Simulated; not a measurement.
**C3H7GeN: geometry relaxation**

C3H7GeN, SMILES [CH3][GeH]([CH3])[C]#N, computed with RKS PBE0-D4/def2-SVP.

Figures and captions count atoms from 1; the log counts them from 0 in places.

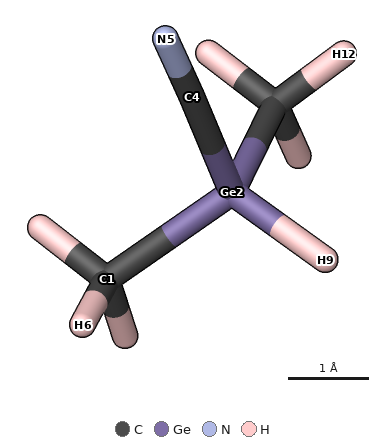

Figure 1. The starting structure (stick view, seen at an oblique angle; atoms are numbered from 1 in the order of the input). Sticks mark near contacts. Bond lengths as drawn: C–Ge 1.95 to 1.96 Å, C–H 1.11 Å, C–N 1.17 Å and Ge–H 1.55 Å.

**Input file**
```yaml
crystal:
  periodic: [false, false, false]
  atoms:
    - { symbol: C, position_ang: [-1.654747, -0.463178, -0.258703] }
    - { symbol: Ge, position_ang: [0.001679, 0.194063, 0.554738] }
    - { symbol: C, position_ang: [1.594465, -0.726343, -0.118441] }
    - { symbol: C, position_ang: [0.164653, 2.066641, 0.048019] }
    - { symbol: "N", position_ang: [0.253393, 3.187729, -0.288581] }
    - { symbol: H, position_ang: [-2.522243, 0.11746, 0.107646] }
    - { symbol: H, position_ang: [-1.79935, -1.530862, -0.003212] }
    - { symbol: H, position_ang: [-1.594212, -0.362971, -1.3595] }
    - { symbol: H, position_ang: [-0.064183, 0.183301, 2.104464] }
    - { symbol: H, position_ang: [1.647208, -0.62616, -1.219613] }
    - { symbol: H, position_ang: [1.540431, -1.801629, 0.140662] }
    - { symbol: H, position_ang: [2.510106, -0.29325, 0.326421] }
basis:
  gaussian: { orbitals: def2-SVP }
hamiltonian:
  xc: pbe0
  dispersion: d4
output:
  forces: true
relax:
  f_tol: 0.003
  max_steps: 120
```

Machine: 1 thread of Arm Neoverse V2, 24 GiB of memory available, shared host.

Run as:
```bash
dft run input.yaml --threads 1 --pin off --max-ram 2560MiB --backend cpu --events-out ev --progress --plain --runs-dir out
```

**Output**
```
The last accepted step is kept in [file] (removed where the run ends without a failure and the disk answers)
Engine: dft, aarch64-unknown-linux-gnu
Functional definition: PBE0
  parameter a = 0.25
  parameter kappa = 0.804
  parameter beta = 0.06672455060314922
  exchange = (1 - a)*pbe_x(kappa = kappa, mu = beta*pi^2/3) + a*exact_x
  correlation = pbe_c(beta = beta)
1366 factors; integrals over basis functions are off by at most 4.1e-4 eV
mean field evaluation 1: about -61200.6908 eV, gradient 6.3e1 eV
mean field evaluation 2: about -61193.0549 eV, gradient 8.5e1 eV
mean field evaluation 4: about -61209.8491 eV, gradient 3.7e0 eV
mean field evaluation 8: about -61209.9054 eV, gradient 1.0e-1 eV
mean field evaluation 16: about -61209.9054 eV, gradient 1.3e-5 eV
mean field -61209.90538145 eV, -2249.4225332043 hartree, gradient 1.3e-5 eV, S^2 0.000000; 0 other end points of the search recorded, 0 dependent functions left out
the calculation of the forces begins
reference -61209.90540969 eV, -2249.4225342419 hartree; 32, 32 occupied and 91, 91 virtual orbitals, 1366 factors
relax step   1: F+E_penalty+E_count = -61210.10521851 eV  Δ(F+E_penalty+E_count) = +0.000e0 eV  max|allowed force component| = 1.598e0 eV/Å  Δτ_max = 0.0000 Å  (27 SCF iters, accepted)
these checks for a lower state are left out or cut short: starts, cluster_reference, orbital_swaps, neighbouring_geometries, increment
1366 factors; integrals over basis functions are off by at most 4.0e-4 eV
mean field -61209.92773077 eV, -2249.4233545265 hartree, gradient 1.7e-5 eV, S^2 0.000000; 0 other end points of the search recorded, 0 dependent functions left out
the calculation of the forces begins
reference -61209.92775896 eV, -2249.4233555625 hartree; 32, 32 occupied and 91, 91 virtual orbitals, 1366 factors
relax step   2: F+E_penalty+E_count = -61210.12849516 eV  Δ(F+E_penalty+E_count) = -2.328e-2 eV  max|allowed force component| = 1.720e-1 eV/Å  Δτ_max = 0.0248 Å  (32 SCF iters, accepted)
these checks for a lower state are left out or cut short: starts, cluster_reference, orbital_swaps, neighbouring_geometries, increment
1366 factors; integrals over basis functions are off by at most 3.9e-4 eV
mean field -61209.92843319 eV, -2249.4233803402 hartree, gradient 2.1e-5 eV, S^2 0.000000; 0 other end points of the search recorded, 0 dependent functions left out
the calculation of the forces begins
reference -61209.92846137 eV, -2249.4233813756 hartree; 32, 32 occupied and 91, 91 virtual orbitals, 1366 factors
relax step   3: F+E_penalty+E_count = -61210.12941680 eV  Δ(F+E_penalty+E_count) = -9.216e-4 eV  max|allowed force component| = 1.101e-2 eV/Å  Δτ_max = 0.0064 Å  (25 SCF iters, accepted)
these checks for a lower state are left out or cut short: starts, cluster_reference, orbital_swaps, neighbouring_geometries, increment
1366 factors; integrals over basis functions are off by at most 3.9e-4 eV
mean field evaluation 32: about -61209.9284 eV, gradient 2.2e-1 eV
mean field -61209.92852194 eV, -2249.4233836015 hartree, gradient 1.7e-5 eV, S^2 0.000000; 0 other end points of the search recorded, 0 dependent functions left out
the calculation of the forces begins
reference -61209.92855012 eV, -2249.4233846372 hartree; 32, 32 occupied and 91, 91 virtual orbitals, 1366 factors
relax step   4: F+E_penalty+E_count = -61210.12946732 eV  Δ(F+E_penalty+E_count) = -5.052e-5 eV  max|allowed force component| = 5.828e-3 eV/Å  Δτ_max = 0.0094 Å  (32 SCF iters, accepted)
these checks for a lower state are left out or cut short: starts, cluster_reference, orbital_swaps, neighbouring_geometries, increment
1366 factors; integrals over basis functions are off by at most 3.9e-4 eV
mean field -61209.92853549 eV, -2249.4233840995 hartree, gradient 4.2e-5 eV, S^2 0.000000; 0 other end points of the search recorded, 0 dependent functions left out
the calculation of the forces begins
reference -61209.92856367 eV, -2249.4233851352 hartree; 32, 32 occupied and 91, 91 virtual orbitals, 1366 factors
relax step   5: F+E_penalty+E_count = -61210.12947558 eV  Δ(F+E_penalty+E_count) = -8.259e-6 eV  max|allowed force component| = 8.294e-4 eV/Å  Δτ_max = 0.0022 Å  (21 SCF iters, accepted)
```

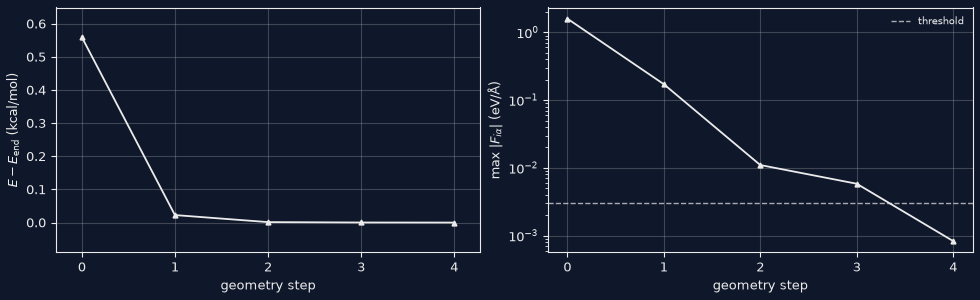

Figure 2. Progress of the relaxation, step by step (the first geometry is step 0 here and step 1 in the log).

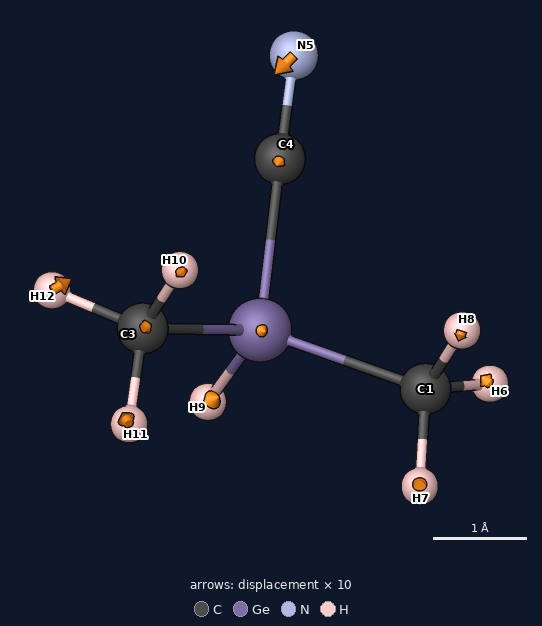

Figure 3. The starting structure with the displacements as orange arrows, magnified 10 times (ball-and-stick view, seen at a tilt). The two geometries are laid on each other by the best rigid fit. The largest move after the best rigid fit is that of N5, 0.032 Å. By element the largest moves are N 0.032 Å, H 0.027 Å, C 0.013 Å, Ge 0.011 Å. Among the contacts that change: C1–Ge2 1.959 → 1.943 Å, C4–N5 1.174 → 1.160 Å, Ge2–H9 1.551 → 1.538 Å, C1–H6 1.106 → 1.099 Å. Over 4 geometry steps the energy falls by 0.56 kcal/mol. The largest force component goes from 1.6 to 0.00083 eV/Å. (Atoms are counted from 1 in the order of the input.)

```
1366 factors; integrals over basis functions are off by at most 3.9e-4 eV
mean field -61209.92853549 eV, -2249.4233840995 hartree, gradient 4.2e-5 eV, S^2 0.000000; 1 other end points of the search recorded, 0 dependent functions left out
the calculation of the forces begins
reference -61209.92856367 eV, -2249.4233851352 hartree; 32, 32 occupied and 91, 91 virtual orbitals, 1366 factors
Total energy: -61210.12950376 eV, -2249.4307695474 hartree
Atom 0 at    -1.647332    -0.462214    -0.257613 Å, force    -0.000808     0.000709    -0.000044 eV/Å
Atom 1 at    -0.001590     0.187935     0.545826 Å, force    -0.000069    -0.000644     0.000494 eV/Å
Atom 2 at     1.584112    -0.717868    -0.118819 Å, force     0.000829     0.000515     0.000133 eV/Å
Atom 3 at     0.167295     2.055126     0.048131 Å, force    -0.000104    -0.000565     0.000158 eV/Å
Atom 4 at     0.268513     3.165369    -0.272083 Å, force     0.000176     0.000142    -0.000289 eV/Å
Atom 5 at    -2.507452     0.119794     0.101753 Å, force     0.000199    -0.000144    -0.000468 eV/Å
Atom 6 at    -1.801764    -1.519136     0.004671 Å, force     0.000249     0.000271     0.000371 eV/Å
Atom 7 at    -1.593915    -0.373534    -1.352064 Å, force    -0.000298    -0.000032    -0.000087 eV/Å
Atom 8 at    -0.068302     0.178562     2.082277 Å, force    -0.000051    -0.000481    -0.000005 eV/Å
Atom 9 at     1.639132    -0.628750    -1.213155 Å, force     0.000210    -0.000058    -0.000040 eV/Å
Atom 10 at     1.547361    -1.784262     0.147985 Å, force    -0.000058     0.000271     0.000291 eV/Å
Atom 11 at     2.491141    -0.276221     0.316992 Å, force    -0.000277     0.000016    -0.000512 eV/Å
Dipole moment:    -0.074591    -0.899531     0.083718 e Å
```

**Trajectory as extended XYZ (Å, eV, eV/Å), 5 frames, from step=1 to step=5**
```
12
Properties=species:S:1:pos:R:3:forces:R:3 step=1 energy=-61210.10522
C    -1.6547   -0.4632   -0.2587    0.0413   0.0118  -0.0002
Ge    0.0017    0.1941    0.5547   -0.0126  -0.1076  -0.0078
C     1.5945   -0.7263   -0.1184   -0.0360   0.0220  -0.0078
C     0.1647    2.0666    0.0480    0.1154   1.4688  -0.4485
N     0.2534    3.1877   -0.2886   -0.1201  -1.5977   0.4852
H    -2.5222    0.1175    0.1076    0.1915  -0.1431  -0.0882
H    -1.7994   -1.5309   -0.0032    0.0160   0.2466  -0.0568
H    -1.5942   -0.3630   -1.3595   -0.0298  -0.0253   0.2558
H    -0.0642    0.1833    2.1045    0.0089   0.0097  -0.2280
H     1.6472   -0.6262   -1.2196    0.0021  -0.0243   0.2571
H     1.5404   -1.8016    0.1407    0.0276   0.2468  -0.0544
H     2.5101   -0.2933    0.3264   -0.2044  -0.1075  -0.1064
12
Properties=species:S:1:pos:R:3:forces:R:3 step=2 energy=-61210.12849
C    -1.6493   -0.4617   -0.2573    0.0351   0.0088   0.0073
Ge   -0.0001    0.1894    0.5500    0.0037  -0.0195  -0.0514
C     1.5876   -0.7201   -0.1183   -0.0339   0.0059   0.0077
C     0.1674    2.0576    0.0481   -0.0252  -0.1720   0.0401
N     0.2593    3.1649   -0.2808    0.0188   0.1381  -0.0349
H    -2.5113    0.1181    0.1062    0.0435  -0.0354  -0.0212
H    -1.7993   -1.5224   -0.0004    0.0006   0.0607  -0.0150
H    -1.5936   -0.3657   -1.3529   -0.0102  -0.0082   0.0641
H    -0.0658    0.1831    2.0874   -0.0003  -0.0055  -0.0188
H     1.6435   -0.6238   -1.2138    0.0016  -0.0071   0.0646
H     1.5418   -1.7896    0.1425    0.0144   0.0600  -0.0168
H     2.4969   -0.2850    0.3234   -0.0481  -0.0258  -0.0258
12
Properties=species:S:1:pos:R:3:forces:R:3 step=3 energy=-61210.12942
C    -1.6463   -0.4611   -0.2569    0.0110   0.0060   0.0032
Ge   -0.0004    0.1885    0.5477    0.0015  -0.0079  -0.0067
C     1.5843   -0.7191   -0.1179   -0.0099   0.0062   0.0030
C     0.1673    2.0551    0.0475   -0.0079  -0.0084  -0.0026
N     0.2613    3.1639   -0.2796    0.0062   0.0067   0.0024
H    -2.5066    0.1187    0.1053   -0.0034  -0.0011  -0.0010
H    -1.7987   -1.5194    0.0011   -0.0021  -0.0002   0.0008
H    -1.5927   -0.3674   -1.3509   -0.0033  -0.0015  -0.0006
H    -0.0668    0.1789    2.0839   -0.0006   0.0010   0.0035
H     1.6408   -0.6245   -1.2117    0.0034  -0.0013  -0.0012
H     1.5434   -1.7867    0.1436    0.0014   0.0013   0.0008
H     2.4915   -0.2820    0.3219    0.0037  -0.0007  -0.0015
12
Properties=species:S:1:pos:R:3:forces:R:3 step=4 energy=-61210.12947
C    -1.6470   -0.4621   -0.2574   -0.0051  -0.0032  -0.0025
Ge   -0.0014    0.1880    0.5461   -0.0002   0.0058  -0.0022
C     1.5840   -0.7181   -0.1186    0.0053  -0.0035  -0.0027
C     0.1669    2.0551    0.0478    0.0008   0.0027  -0.0013
N     0.2673    3.1655   -0.2725    0.0002  -0.0028   0.0004
H    -2.5078    0.1190    0.1021    0.0031   0.0000   0.0009
H    -1.8008   -1.5193    0.0040    0.0001   0.0017  -0.0002
H    -1.5938   -0.3726   -1.3518    0.0008  -0.0005   0.0014
H    -0.0678    0.1802    2.0823   -0.0005  -0.0029   0.0042
H     1.6398   -0.6279   -1.2129   -0.0011  -0.0001   0.0015
H     1.5461   -1.7849    0.1469   -0.0001   0.0019   0.0001
H     2.4916   -0.2782    0.3178   -0.0032   0.0008   0.0004
12
Properties=species:S:1:pos:R:3:forces:R:3 step=5 energy=-61210.12948
C    -1.6473   -0.4622   -0.2576   -0.0008   0.0007   0.0000
Ge   -0.0016    0.1879    0.5458   -0.0001  -0.0006   0.0005
C     1.5841   -0.7179   -0.1188    0.0008   0.0005   0.0001
C     0.1673    2.0551    0.0481   -0.0001  -0.0006   0.0002
N     0.2685    3.1654   -0.2721    0.0002   0.0001  -0.0003
H    -2.5075    0.1198    0.1018    0.0002  -0.0001  -0.0005
H    -1.8018   -1.5191    0.0047    0.0002   0.0003   0.0004
H    -1.5939   -0.3735   -1.3521   -0.0003   0.0000  -0.0001
H    -0.0683    0.1786    2.0823   -0.0001  -0.0005   0.0000
H     1.6391   -0.6288   -1.2132    0.0002  -0.0001   0.0000
H     1.5474   -1.7843    0.1480   -0.0001   0.0003   0.0003
H     2.4911   -0.2762    0.3170   -0.0003   0.0000  -0.0005
```

**Summary**

- outcome: converged
- total energy: −61210.1295 eV
- mean-field energy: −61209.9286 eV
- largest force (length of the vector) at the end: 0.001 eV/Å
- wall time: 39 s
- peak memory: 0.31 GiB
